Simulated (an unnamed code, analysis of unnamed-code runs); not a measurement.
**InP (F-43m):C_P (−1), core-level shifts**

Aim: core-level binding energies of the atoms next to C_P in InP (F-43m), against far atoms. Model: a cell of 64 host atoms with 1 P taken out and 1 C put in, relaxed beforehand.

Main program and level: unnamed code; plane-wave PAW DFT, LDA; single point of a charged defect supercell with a full core hole on one atom.

### 1. Set-up

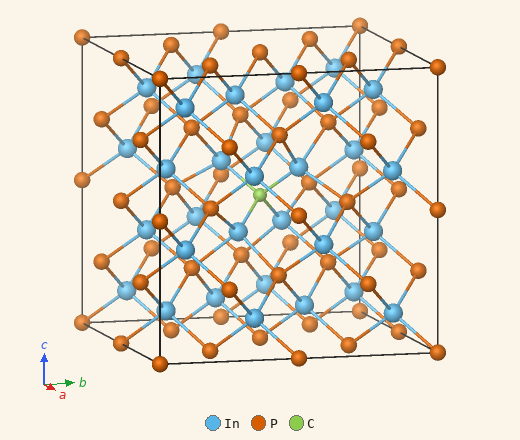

Start, viewed slightly off an axis; indium blue, phosphorus orange, carbon green. Bonds to atoms that aren't drawn are left out. Some periodic images of atoms are drawn too.

The cell holds 64 atoms: 32 In, 31 P and 1 C. Cell: a = 11.654 Å, b = 11.654 Å, c = 11.654 Å, α = 90.0°, β = 90.0°, γ = 90.0°. It derives from InP (space group F-43m). Nearest the centre at fractional (0.375, 0.375, 0.375): C8 at 0.01 Å, In34 at 2.19 Å, In19 at 2.20 Å, In12 at 2.20 Å, In57 at 2.20 Å, P7 at 4.04 Å, P38 at 4.04 Å, P37 at 4.05 Å. The cell carries charge −1.

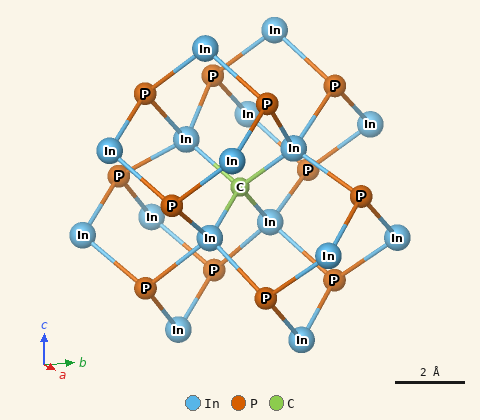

The atoms within 5 Å of the centre.

The cell's shortest repeat is 11.7 Å.

### 2. A core hole on one atom

The cell is charged (−1), so each hole is a run of its own, at one more unit of charge.

core.qm1.P_a/input.yaml reads:

```yaml
crystal:
  lattice:
    - [11.65431428, 0.0, 0.0]
    - [0.0, 0.0, -11.65431428]
    - [0.0, 11.65431428, 0.0]
  atoms:
    - { symbol: In, position: [8.150116e-05, 0.00050086512, 0.00066720712] }
    - { symbol: In, position: [0.0015435278, 0.25040093686, 0.25050593016] }
    - { symbol: In, position: [0.24995356924, 0.00199866365, 0.25055731471] }
    - { symbol: In, position: [0.24996641889, 0.25037835836, 0.00214099427] }
    - { symbol: P, position: [0.12912616609, 0.12960040807, 0.37716007259] }
    - { symbol: P, position: [0.12917729963, 0.37702683598, 0.12973959429] }
    - { symbol: P, position: [0.37658928947, 0.12959305916, 0.12976597573] }
    - { symbol: C, position: [0.37482996801, 0.37529206254, 0.37544523985] }
    - { symbol: In, position: [0.00197318443, 0.00240861659, 0.49939371709] }
    - { symbol: In, position: [0.00197290617, 0.25135136235, 0.74833878237] }
    - { symbol: In, position: [0.25091994847, 0.00242701436, 0.74830080013] }
    - { symbol: In, position: [0.26598899805, 0.26648294154, 0.48424655659] }
    - { symbol: P, position: [0.12529335395, 0.12571267304, 0.87528879082] }
    - { symbol: P, position: [0.12914865681, 0.37356253943, 0.62114563412] }
    - { symbol: P, position: [0.37310596659, 0.1296060623, 0.62109514096] }
    - { symbol: P, position: [0.37485822664, 0.37528637946, 0.87543761764] }
    - { symbol: In, position: [0.00196861445, 0.49921367098, 0.00257566622] }
    - { symbol: In, position: [0.00196883912, 0.74817317025, 0.25152398608] }
    - { symbol: In, position: [0.26603034509, 0.48412321482, 0.26662261807] }
    - { symbol: In, position: [0.25087400076, 0.74814802659, 0.00257985724] }
    - { symbol: P, position: [0.12916366293, 0.62098747028, 0.37371320418] }
    - { symbol: P, position: [0.12528215808, 0.87513730782, 0.12590471811] }
    - { symbol: P, position: [0.37311572777, 0.62097373843, 0.12973888134] }
    - { symbol: P, position: [0.37485739883, 0.87527981114, 0.37543297981] }
    - { symbol: In, position: [0.00155407339, 0.50018634411, 0.50033316869] }
    - { symbol: In, position: [6.142872e-05, 0.7500649745, 0.75018705786] }
    - { symbol: In, position: [0.2499441683, 0.50019535025, 0.74876098206] }
    - { symbol: In, position: [0.24996948207, 0.74858168599, 0.50034430969] }
    - { symbol: P, position: [0.12525358701, 0.62485427556, 0.87559630157] }
    - { symbol: P, position: [0.12529911842, 0.87544068681, 0.62500359661] }
    - { symbol: P, position: [0.37659038196, 0.62097339673, 0.6211553777] }
    - { symbol: P, position: [0.37482032112, 0.87528507933, 0.87546164306] }
    - { symbol: In, position: [0.49878658825, 0.00241243684, 0.002571341] }
    - { symbol: In, position: [0.48365609907, 0.26646566204, 0.26665269438] }
    - { symbol: In, position: [0.747726731, 0.00242196698, 0.2514893156] }
    - { symbol: In, position: [0.7476820185, 0.25134862233, 0.00257576195] }
    - { symbol: P, position: [0.62055175901, 0.12959861981, 0.37370537552] }
    - { symbol: P, position: [0.62052099635, 0.37355260899, 0.12978643995] }
    - { symbol: P, position: [0.87468332025, 0.12572813075, 0.12585639461] }
    - { symbol: P, position: [0.87485658751, 0.37528222732, 0.37543763881] }
    - { symbol: In, position: [0.49975194783, 0.00199240211, 0.50032740977] }
    - { symbol: In, position: [0.4997366589, 0.25039918552, 0.74870568762] }
    - { symbol: In, position: [0.74961813326, 0.00051633148, 0.75023419891] }
    - { symbol: In, position: [0.74817000682, 0.25037240563, 0.50034127574] }
    - { symbol: P, position: [0.62438491733, 0.12573703828, 0.87558769894] }
    - { symbol: P, position: [0.6205627758, 0.37701961499, 0.6211188121] }
    - { symbol: P, position: [0.875016769, 0.12571881929, 0.62502995262] }
    - { symbol: P, position: [0.87482049573, 0.37528698143, 0.87544751904] }
    - { symbol: In, position: [0.49976071702, 0.50017808156, 0.00214252729] }
    - { symbol: In, position: [0.49975105866, 0.74859708762, 0.25051405086] }
    - { symbol: In, position: [0.7481488439, 0.50019113155, 0.25055774965] }
    - { symbol: In, position: [0.74964533956, 0.75004589161, 0.00065912922] }
    - { symbol: P, position: [0.62049745376, 0.620960295, 0.37717085038] }
    - { symbol: P, position: [0.6244309765, 0.87544450181, 0.12585655417] }
    - { symbol: P, position: [0.87501703674, 0.62485196912, 0.12589436066] }
    - { symbol: P, position: [0.8748285461, 0.8752934925, 0.3754603517] }
    - { symbol: In, position: [0.48365174864, 0.48408772341, 0.48428290718] }
    - { symbol: In, position: [0.49878336237, 0.74817932931, 0.74833228433] }
    - { symbol: In, position: [0.74772340119, 0.49924451027, 0.7483017802] }
    - { symbol: In, position: [0.74767052346, 0.74815250128, 0.49937205822] }
    - { symbol: P, position: [0.62441189886, 0.62485746869, 0.87528061178] }
    - { symbol: P, position: [0.62440460017, 0.87514397844, 0.62501315868] }
    - { symbol: P, position: [0.87467763358, 0.62485976404, 0.62496864813] }
    - { symbol: P_a, position: [0.8748580189, 0.87528719975, 0.87543520269] }
basis:
  ecutwfc: 420
  xc_grid: 2
hamiltonian:
  xc: lda
  pseudopotentials: { kind: paw, core_hole: { P_a: "2p" } }
kpoints:
  mp_grid: { grid: [1, 1, 1] }
magnetization:
  spin_polarized: true
  initial_magnetization: 0
  spin_locking: { lock_magnetization: hard }
scf:
  occupations: { method: fermi_dirac, width: 0.01 }
  max_iter: 60
output: {}
```

Launch:

```
dft run input.yaml --threads 4 --pin off --max-ram 14131MiB --backend cpu --events-out ev --progress --plain --runs-dir out
```

Numbers of over 12 decimals in the logs are rounded to 6 here.

The program printed:

```text
[... repeated set-up lines and file paths are left out, and long positions are rounded to six places ...]
Engine: dft, aarch64-unknown-linux-gnu
Pseudopotentials: kind: paw
Pseudopotential: In, paw, valence charge 13, recommended cutoff 420 eV (normal), In.paw
Pseudopotential: P, paw, valence charge 5, recommended cutoff 420 eV (normal), P.paw
Pseudopotential: C, paw, valence charge 4, recommended cutoff 420 eV (normal), C.paw
Pseudopotential: P_a, paw, valence charge 6, recommended cutoff 420 eV (normal), P.paw, 2p core hole on 1 atom (core spin parallel to the valence's): core energy change +180.856460 eV an atom, in the total energy; [...]
Several datasets of one element share the cell: P, P_a
Functional definition: SPW92
  exchange = slater_x
  correlation = pw_c
Crystal: 64 atoms, lattice volume = 1582.924 Å³
Basis set: ecut = 420 eV, 31103 PW (Γ), exchange–correlation on 160×160×160 points (8 copies of the dense FFT grid, shifted against one another)
Bands: 352, of which v1, the nominal top of the filled ones, is band 288 counted from 1 (287 counted from 0)
Symmetry: 1 space group operations
Space group: P1 (ITA 1), of the structure as read, at distance tolerance 1.2e-4 Å
k-points: 1
Non-local potential: In, projectors of the file, l = 0: 2, l = 1: 2, l = 2: 2, l = 3: 2
Non-local potential: P, projectors of the file, l = 0: 2, l = 1: 2, l = 2: 2
Non-local potential: C, projectors of the file, l = 0: 2, l = 1: 2, l = 2: 1
Non-local potential: P_a, projectors of the file, l = 0: 2, l = 1: 2, l = 2: 2
PAW form: soft (Blöchl's): semilocal exchange-correlation on the pseudo side does not see the compensation charge
PAW frozen core: In, regenerated for the run's functional, and the local potential with it (the file was generated under x = pbe(κ = 0.804, μ = 0.219515), c = pbe(β = 0.066725))
PAW frozen core: P, regenerated for the run's functional, and the local potential with it (the file was generated under x = pbe(κ = 0.804, μ = 0.219515), c = pbe(β = 0.066725))
PAW frozen core: C, regenerated for the run's functional, and the local potential with it (the file was generated under x = pbe(κ = 0.804, μ = 0.219515), c = pbe(β = 0.066725))
PAW frozen core: P_a, regenerated for the run's functional, and the local potential with it (the file was generated under x = pbe(κ = 0.804, μ = 0.219515), c = pbe(β = 0.066725))
PAW one-centre angular grid: In, 590 points (default); XC on 64 Gauss nodes
PAW one-centre angular grid: P, 110 points (default); XC on 64 Gauss nodes
PAW one-centre angular grid: C, 110 points (default); XC on 64 Gauss nodes
PAW one-centre angular grid: P_a, 110 points (default); XC on its mesh's 2577 points in the sphere
Initial density: superposition of atomic densities (chi_scale 0.1, normalization cell, long waves kept (reshape's long-wave potential 0.05 eV rms))
Initial wavefunctions: pseudopotential atomic-orbital guess
Functional: x = slater, c = lda
SCF iter   1: F=—  HF=-197265.494864 eV  |F-HF|=—  |Δ(HF+E_count)|=         —  Δρ=1.82e-2 (↑1.82e-2 ↓1.82e-2)  dr2=3.44e1  dr2_m=1.86e-9  M=0.000 μB ∫|m|=0.000 μB  β_m=0.30  ethr=3.10e-3  ⟨swp⟩=7.0  Hψ=2596  notcnv=0  defer=74
preconditioner: auto → Resta (q_TF=auto, 2.305 Å⁻¹)  ε∞=4.0  [insulator: Δε(μ)=0.827 eV  Ē_g=13.029 eV  σ=0.010 eV  W_gap=1.00  n_scr=340 (ndim 8)  ℏωp=22.4 eV  f_vac=0.000  D(μ)=0.00/eV (n_scr^D=0)  ε∞_Penn≈4.0]
spin=Collinear: Resta preconditioning applied to the charge; magnetization (m = ρ↑ − ρ↓) channel mixes plain (no charge-response kernel on spin).
SCF iter   2: F=—  HF=-197258.756704 eV  |F-HF|=—  |Δ(HF+E_count)|=    6.74e0  Δρ=1.21e-2 (↑1.21e-2 ↓1.21e-2)  dr2=1.27e1  dr2_m=1.88e-3  M=0.000 μB ∫|m|=0.102 μB  β_m=0.52  ethr=3.10e-3  ⟨swp⟩=2.0  Hψ=1020  notcnv=0  defer=112
SCF iter   3: F=—  HF=-197255.242332 eV  |F-HF|=—  |Δ(HF+E_count)|=    3.51e0  Δρ=4.11e-3 (↑4.11e-3 ↓4.11e-3)  dr2=1.27e0  dr2_m=8.12e-6  M=0.000 μB ∫|m|=0.128 μB  β_m=0.57  ethr=2.21e-3  ⟨swp⟩=3.0  Hψ=876  notcnv=0  defer=112
SCF iter   4: F=—  HF=-197255.003533 eV  |F-HF|=—  |Δ(HF+E_count)|=   2.39e-1  Δρ=1.37e-3 (↑1.37e-3 ↓1.37e-3)  dr2=1.71e-1  dr2_m=4.21e-5  M=0.000 μB ∫|m|=0.130 μB  β_m=0.63  ethr=2.20e-4  ⟨swp⟩=3.0  Hψ=1044  notcnv=0  defer=112
SCF iter   5: F=—  HF=-197254.986332 eV  |F-HF|=—  |Δ(HF+E_count)|=   1.72e-2  Δρ=4.14e-4 (↑4.12e-4 ↓4.14e-4)  dr2=1.22e-2  dr2_m=2.30e-6  M=0.000 μB ∫|m|=0.129 μB  β_m=0.82  ethr=2.96e-5  ⟨swp⟩=3.0  Hψ=1102  notcnv=0  defer=112
SCF iter   6: F=—  HF=-197254.989828 eV  |F-HF|=—  |Δ(HF+E_count)|=   3.50e-3  Δρ=1.09e-4 (↑1.09e-4 ↓9.33e-5)  dr2=1.32e-3  dr2_m=4.63e-6  M=0.000 μB ∫|m|=0.129 μB  β_m=0.80  ethr=2.12e-6  ⟨swp⟩=3.0  Hψ=913  notcnv=0  defer=112
SCF iter   7: F=—  HF=-197254.989773 eV  |F-HF|=—  |Δ(HF+E_count)|=   5.57e-5  Δρ=3.11e-5 (↑2.60e-5 ↓3.11e-5)  dr2=7.71e-5  dr2_m=9.24e-7  M=0.000 μB ∫|m|=0.128 μB  β_m=0.82  ethr=2.30e-7  ⟨swp⟩=3.0  Hψ=1263  notcnv=0  defer=112
SCF iter   8: F=—  HF=-197254.989657 eV  |F-HF|=—  |Δ(HF+E_count)|=   1.16e-4  Δρ=7.88e-6 (↑7.88e-6 ↓6.23e-6)  dr2=7.60e-6  dr2_m=7.57e-8  M=0.000 μB ∫|m|=0.127 μB  β_m=0.83  ethr=1.34e-8  ⟨swp⟩=3.0  Hψ=1337  notcnv=0  defer=112
SCF iter   9: F=—  HF=-197254.989657 eV  |F-HF|=—  |Δ(HF+E_count)|=   3.03e-8  Δρ=2.75e-6 (↑2.75e-6 ↓2.22e-6)  dr2=5.78e-7  dr2_m=1.11e-8  M=0.000 μB ∫|m|=0.127 μB  β_m=0.83  ethr=1.32e-9  ⟨swp⟩=3.0  Hψ=988  notcnv=0  defer=112
SCF iter  10: F=—  HF=-197254.989657 eV  |F-HF|=—  |Δ(HF+E_count)|=   3.77e-8  Δρ=6.93e-7 (↑6.14e-7 ↓6.93e-7)  dr2=3.91e-8  dr2_m=6.36e-10  M=0.000 μB ∫|m|=0.127 μB  β_m=0.83  ethr=1.74e-11  ⟨swp⟩=4.0  Hψ=1833  notcnv=0
SCF iter  11: F=-197254.989657 eV  HF=-197254.989657 eV  |F-HF|=9.02e-10  |Δ(HF+E_count)|=   4.57e-9  Δρ=2.16e-7 (↑2.16e-7 ↓2.11e-7)  dr2=4.21e-9  dr2_m=3.30e-11  M=0.000 μB ∫|m|=0.127 μB  ethr=6.79e-12  ⟨swp⟩=2.5  Hψ=1323  notcnv=0
SCF 1 converged in 11 iterations: F = -197254.989657 eV  dr2 = 4.21e-9
  greatest PAW one-centre occupation: 0.983 electrons in one spin orbital (limit 2), on the In atom at site 11 (counted from 0), in its partial waves of l = 2
SCF converged after 11 iterations
Stability checked in part: among states of this total moment the steps that led to this state did not find it unstable. No probe was made; neither looks for a lower state of another moment (fixed_total_moment; see scf.lower_state_search)
Magnetization: 0.0000 μB (288.0000 up, 288.0000 down)
Absolute magnetization: 0.1283 μB (∫|ρ↑−ρ↓|, with the PAW one-centre terms)
Spin contamination: 0.0016 ħ² per cell (⟨S²⟩ above its minimum at these occupations)
Per-site moments (μB) at R_I (Å): [(-0.00191264, 1.042691), (-0.000105596, 1.041211), (-0.000105597, 1.041194), [... 61 left out ...]
Free energy (F): -197254.989657 eV
Harris-Foulkes:  -197254.989657 eV  (|F-HF|=9.02e-10)
Internal energy: -197254.989657 eV  (E = F + TS)
E sigma→0 (E₀):  -197254.989657 eV
Fermi energy:    7.165983 (↑ 7.163340, ↓ 7.169648) eV
--- Per-component energies (eV) ---
  E_band       = -1742.334307
  E_kinetic    = 10129.249708
  E_local      = -44849.629568  (includes V_loc(G=0)·N_el)
  E_nonlocal   = 12992.909058
  E_hartree    = 17602.281397
  E_xc         = -8778.289383
  E_vxc        = -5189.388856  (∫ρ·V_xc dr)
  E_paw        = -145328.009637  (= ΣΔE_a)
  E_vpaw       = -10030.044780  (= ΣTr[D̂ρ^β])
  E_aug_tail   = 0.000924  (compensation charges beyond the density's cutoff)
  E_ewald      = -39217.047159
  E_core_change = 193.545002  (= ΣΔE_core)
  E_smearing   = -0.000000  (= −TS)
  E_closure    = -0.000000  (closes the sum)
  Σ components = -197254.989657   (vs F -197254.989657, Δ=0.00e0)
```

Elapsed: 31 s, on 4 threads of Arm Neoverse V1, shared host; peak memory 2.9 GiB.

### 3. The other atoms

The same input with the label on another atom. Differences of total energies between atoms of one element are shifts of the binding energy; the hole's own image term cancels, but its interaction with the images of the charged defect depends on where it sits, and is left in.

```csv
atom,shell,distance (Å),shift from the farthest atom (eV),time
In34,3d,2.19,-0.27,28 s
In4,3d,4.81,-0.09,28 s
In26,3d,7.57,+0.00,28 s
P7,2p,4.04,-0.12,28 s
P16,2p,5.82,-0.09,28 s
P64,2p,10.09,+0.00,31 s
```

### 4. Outcome

| Item | Value |
| --- | --- |
| shift of In 3d on In34, 2.2 Å from the centre | -0.27 eV |
| shift of P 2p on P7, 4.0 Å from the centre | -0.12 eV |
| shift of In 3d on In4, 4.8 Å from the centre | -0.09 eV |
| shift of P 2p on P16, 5.8 Å from the centre | -0.09 eV |

The largest shift is -0.27 eV, on In34: the images of the charged defect can move it by tenths of an eV, so its size isn't settled. Total-energy differences hold the final-state screening. The far atom is only some ångströms off, so it stands for the bulk roughly; holes see their images. What this leaves open: sampling at the zone centre alone can move energies of charged and open-shell states by tenths of an eV or more in cells of this size; LDA makes the gap too small and tends to spread out bound carriers; spin–orbit coupling, which can matter with heavy atoms, is left out.

[Logs are printed without paths, hosts, clocks, repeated set-up lines and the standing remarks that a program may print on its own settings, such as how far it seeks lower states.]

[Hosts, paths, dates, database ids (printed as entryN), source tags and the programs' standing remarks are cut or masked in the printed files.]

[For some hosts the program warned that the k-mesh of the response run may be too coarse for force constants and the static dielectric constant; such warnings are not shown here.]
